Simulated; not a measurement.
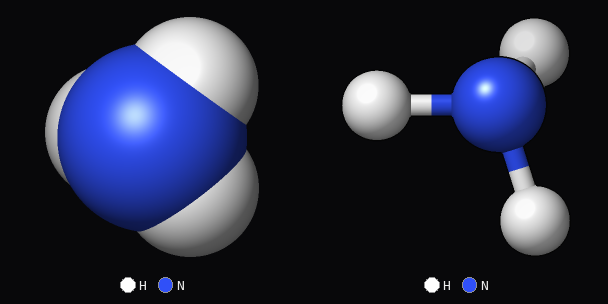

The same structure drawn twice, from different directions.

Computed geometry: PBE0-D4/def2-TZVP optimisation.

Question: Which formula does it have?

Answer: NH₃, 4 atoms: 1 nitrogen and 3 hydrogen.

Question: Give the symmetry (Schoenflies symbol).

Answer: C3v.

Question: How many sets of symmetry-equivalent atoms are there?

Answer: 2: 3 H, 1 N.

Question: How many bonds of each kind are drawn?

Answer: 3 N–H. Sticks follow a distance rule.

The PBE0-D4/def2-TZVP relaxation behind this (4 atoms in its input) took 0.7 s of wall time on 4 threads of Arm Neoverse V2. The host was shared, so the time is rough. The program was a development build.
